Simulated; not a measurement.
Input file:

```
basis:
  gaussian:
    orbitals: def2-SVPD
crystal:
  periodic: [false, false, false]
  atoms:
    - symbol: C
      position_ang: [-0.894835, 0.554264, -1.678595]
    - symbol: C
      position_ang: [0.990985, 2.799643, -0.817235]
    - symbol: O
      position_ang: [0.663653, 3.312801, -1.865041]
    - symbol: Si
      position_ang: [0.267729, 1.077248, -0.294565]
    - symbol: Si
      position_ang: [-0.794690, 1.352881, 1.785210]
    - symbol: Si
      position_ang: [2.080960, -0.385406, 0.026418]
    - symbol: H
      position_ang: [-1.687699, 1.309163, -1.801086]
    - symbol: H
      position_ang: [-1.363298, -0.422624, -1.485304]
    - symbol: H
      position_ang: [-0.338275, 0.498665, -2.627602]
    - symbol: H
      position_ang: [-1.961334, 2.281870, 1.668327]
    - symbol: H
      position_ang: [0.175236, 1.920784, 2.772490]
    - symbol: H
      position_ang: [-1.282542, 0.036464, 2.302008]
    - symbol: H
      position_ang: [2.815574, -0.611927, -1.256828]
    - symbol: H
      position_ang: [1.603857, -1.705814, 0.543030]
    - symbol: H
      position_ang: [3.027367, 0.201589, 1.025291]
    - symbol: H
      position_ang: [1.723859, 3.322831, -0.133130]
hamiltonian:
  xc: pbe0
output: {forces: true, orbitals: {seedname: orbitals}}
```

Command:

```sh
dft run input.yaml --threads 2 --pin off --max-ram 5220MiB --events-out events.jsonl --progress --plain --runs-dir runs
```

Geometry: r2SCAN-D4/def2-SVP.

All numbers below come from an electronic-structure code, isolated molecule in a Gaussian basis; Kohn-Sham density functional theory, functional PBE0.

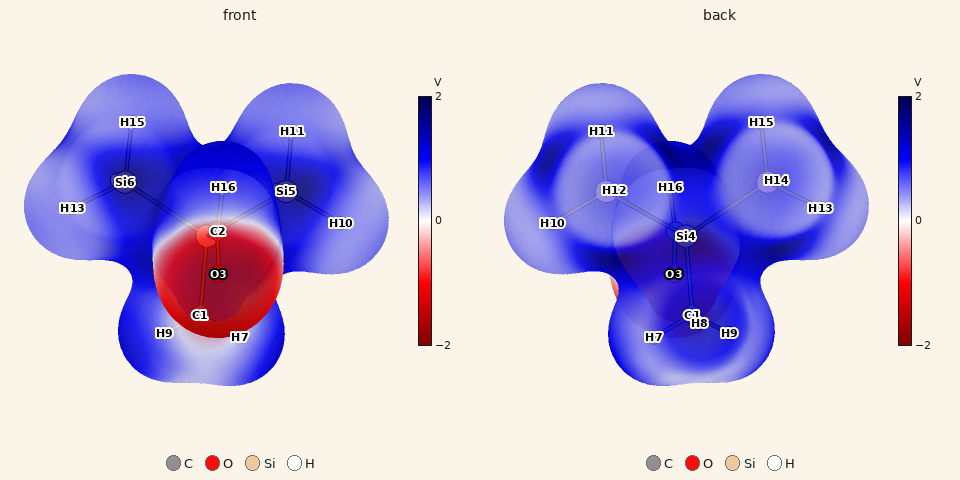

C$_{2}$H$_{10}$OSi$_{3}$ (SMILES C[Si]([SiH3])([SiH3])C=O). The molecular electrostatic potential painted on the density surface at 0.004 e/bohr³, seen from the front and from behind; the colour scale runs from red (negative) to blue (positive).

> Describe the electrostatic potential map.

The most negative region (about −1.6 V) lies over O3, the most positive (about +1.8 V) over Si4, Si5 and Si6. O3 is a likely acceptor of a hydrogen bond.

Run time: the run behind this (16 atoms in its input) needed 9.9 s on 2 threads of Arm Neoverse V2. The host was shared with other jobs. The program was a development build.
